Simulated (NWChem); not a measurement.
# Single-point calculation, with input and output: ZnH₂O

ZnH₂O, computed with PBE/3-21G, RKS, dispersion D3(BJ) (NWChem 7.3.0).

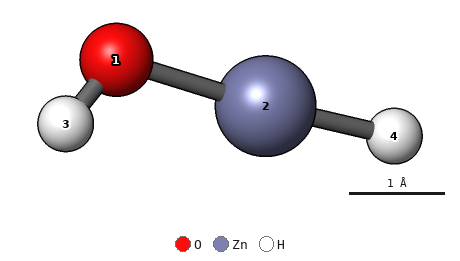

*The structure as given in the input (ball-and-stick view, seen at a tilt; atoms are numbered from 1 in the order of the input). Sticks mark near contacts.*

Bond lengths as drawn: H–O 0.96 Å, H–Zn 1.51 Å and O–Zn 1.77 Å.

## Input
```
start h2ozn
memory 2200 mb

geometry units angstroms noautosym nocenter noautoz
 O      2.620400    -0.783020    -2.594560
 Zn     2.698780    -1.227720    -0.878590
 H      1.767940    -0.827020    -3.028770
 H      2.869950    -1.586750     0.582420
end

basis spherical bse
 O library 3-21G
 Zn library 3-21G
 H library 3-21G
end

dft
 xc xpbe96 cpbe96
 mult 1
 disp vdw 4
 grid fine
 convergence energy 1e-08
 maxiter 100
 mulliken
 print low
end

task dft energy
```

Command:
```bash
nwchem h2ozn.nw > h2ozn.out
```

## The program's output
```
Northwest Computational Chemistry Package (NWChem) 7.3.0
             --------------------------------------------------------

           Job information
           ---------------

    nwchem branch   = 7.3.0
    use scalapack   = T
    input           = h2ozn.nw
    prefix          = h2ozn.
    data base       = ./h2ozn.db
    status          = startup
    nproc           =        1

           Memory information
           ------------------

    heap     =     72089600 doubles =      550.0 Mbytes
    stack    =     72089597 doubles =      550.0 Mbytes
    global   =    144179200 doubles =     1100.0 Mbytes (distinct from heap & stack)
    total    =    288358397 doubles =     2200.0 Mbytes
    verify   = yes
    hardfail = no

           Directory information
           ---------------------

  0 permanent = .
  0 scratch   = .

                                NWChem Input Module
                                -------------------

 Scaling coordinates for geometry "geometry" by  1.889725989
 (inverse scale =  0.529177249)

                             Geometry "geometry" -> ""
                             -------------------------

 Output coordinates in angstroms (scale by  1.889725989 to convert to a.u.)

  No.       Tag          Charge          X              Y              Z
 ---- ---------------- ---------- -------------- -------------- --------------
    1 O                    8.0000     2.62040000    -0.78302000    -2.59456000
    2 Zn                  30.0000     2.69878000    -1.22772000    -0.87859000
    3 H                    1.0000     1.76794000    -0.82702000    -3.02877000
    4 H                    1.0000     2.86995000    -1.58675000     0.58242000

      Atomic Mass
      -----------

      O                 15.994910
      Zn                63.929100
      H                  1.007825

 Effective nuclear repulsion energy (a.u.)      94.5843825085

            Nuclear Dipole moment (a.u.)
            ----------------------------
        X                 Y               Z
 ---------------- ---------------- ----------------
   201.3776862128   -86.0005415691   -93.6558215488

            XYZ format geometry
            -------------------
     4
 geometry
 O                     2.62040000    -0.78302000    -2.59456000
 Zn                    2.69878000    -1.22772000    -0.87859000
 H                     1.76794000    -0.82702000    -3.02877000
 H                     2.86995000    -1.58675000     0.58242000

 ==============================================================================
                                internuclear distances
 ------------------------------------------------------------------------------
       center one      |      center two      | atomic units |  angstroms
 ------------------------------------------------------------------------------
    2 Zn               |   1 O                |     3.35311  |     1.77439
    3 H                |   1 O                |     1.80976  |     0.95769
    4 H                |   2 Zn               |     2.86139  |     1.51418
 ------------------------------------------------------------------------------
                         number of included internuclear distances:          3
 ==============================================================================

 ==============================================================================
                                 internuclear angles
 ------------------------------------------------------------------------------
        center 1       |       center 2       |       center 3       |  degrees
 ------------------------------------------------------------------------------
    2 Zn               |   1 O                |   3 H                |   117.79
    1 O                |   2 Zn               |   4 H                |   175.98
 ------------------------------------------------------------------------------
                            number of included internuclear angles:          2
 ==============================================================================

                      Basis "ao basis" -> "" (spherical)
                      -----
  [basis functions not shown]

 Summary of "ao basis" -> "" (spherical)
 ------------------------------------------------------------------------------
       Tag                 Description            Shells   Functions and Types
 ---------------- ------------------------------  ------  ---------------------
 O                           3-21G                   5        9   3s2p
 Zn                          3-21G                  11       27   5s4p2d
 H                           3-21G                   2        2   2s

  pbe96 is a nonlocal functional; adding pw91lda local functional.

                                 NWChem DFT Module
                                 -----------------

  Caching 1-el integrals
   Time after variat. SCF:      0.1

     ---------------------------------------------
      Total Density - Mulliken Population Analysis
     ---------------------------------------------

    Atom       Charge   Shell Charges
 -----------   ------   -------------------------------------------------------
    1 O    8     9.22   1.99  0.45  2.37  1.45  2.97
    2 Zn  30    29.22   2.00  2.00  6.00  2.00  5.97  0.69  0.31  0.31  0.04  5.03  4.88
    3 H    1     0.50   0.33  0.17
    4 H    1     1.06   0.36  0.70
   Time prior to 1st pass:      0.1

           Memory utilization after 1st SCF pass:
           Heap Space remaining (MW):       37.09            37094336
          Stack Space remaining (MW):       72.09            72089228

   convergence    iter        energy       DeltaE   RMS-Dens  Diis-err    time
 ---------------- ----- ----------------- --------- --------- ---------  ------
 d= 0,ls=0.0,diis     1  -1846.0298090820 -1.94D+03  6.56D-02  8.49D-01     0.4
 d= 0,ls=0.0,diis     2  -1843.7076365732  2.32D+00  5.06D-02  1.71D+01     0.6
 d= 0,ls=0.0,diis     3  -1846.1577878725 -2.45D+00  8.87D-03  8.24D-02     0.8
 d= 0,ls=0.0,diis     4  -1846.1560120610  1.78D-03  4.11D-03  1.59D-01     1.0
 d= 0,ls=0.0,diis     5  -1846.1642079372 -8.20D-03  9.30D-04  1.78D-03     1.2
  Resetting Diis
 d= 0,ls=0.0,diis     6  -1846.1644893798 -2.81D-04  2.62D-04  1.12D-04     1.4
 d= 0,ls=0.0,diis     7  -1846.1645000065 -1.06D-05  1.53D-04  6.76D-06     1.6
 d= 0,ls=0.0,diis     8  -1846.1644949418  5.06D-06  9.39D-05  5.80D-05     1.8
 d= 0,ls=0.0,diis     9  -1846.1645008998 -5.96D-06  1.27D-05  6.91D-07     2.0
 d= 0,ls=0.0,diis    10  -1846.1645009481 -4.83D-08  6.06D-06  1.40D-07     2.2
 d= 0,ls=0.0,diis    11  -1846.1645009665 -1.84D-08  6.65D-07  1.00D-09     2.5
 d= 0,ls=0.0,diis    12  -1846.1645009667 -1.47D-10  7.52D-08  3.78D-12     2.7

         Total DFT energy =    -1846.164500966693
      One electron energy =    -2766.006461338468
           Coulomb energy =      905.308507608031
    Exchange-Corr. energy =      -80.049640052948
 Nuclear repulsion energy =       94.584382508491

    Dispersion correction =       -0.001289691799

 Numeric. integr. density =       40.000000785908

     Total iterative time =      2.5s

     ---------------------------------------------
      Total Density - Mulliken Population Analysis
     ---------------------------------------------

    Atom       Charge   Shell Charges
 -----------   ------   -------------------------------------------------------
    1 O    8     8.63   1.98  0.42  2.12  1.48  2.63
    2 Zn  30    29.68   2.00  2.00  6.00  2.00  5.97  1.04  0.70  0.16  0.11  5.02  4.69
    3 H    1     0.64   0.45  0.19
    4 H    1     1.05   0.42  0.63

     -------------------------------------------
      Total Density - Lowdin Population Analysis
     -------------------------------------------

    Atom       Charge   Shell Charges
 -----------   ------   -------------------------------------------------------
    1 O    8     8.40   1.98  0.57  2.09  1.06  2.70
    2 Zn  30    29.79   2.00  2.00  6.00  1.99  5.93  0.81  0.76  0.35  0.23  5.00  4.73
    3 H    1     0.76   0.45  0.31
    4 H    1     1.06   0.43  0.63

 Task  times  cpu:        2.6s     wall:        2.6s
 Total times  cpu:        2.7s     wall:        2.7s
```

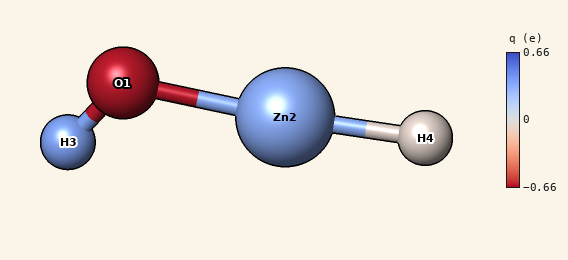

*Mulliken charges, as the colour of each atom (ball-and-stick view, seen at a tilt; atoms are numbered from 1 in the order of the input).*

By element: O −0.63, Zn +0.32 and H −0.05 to +0.36 e.

## Summary

```tsv
quantity	value
outcome	converged
total energy	−1846.164501 hartree
dispersion energy	−0.001290 hartree
hardware	1 thread of AMD EPYC (Zen 3), 16 GiB of memory available, shared host
wall time	3.3 s
peak memory	0.12 GiB
```
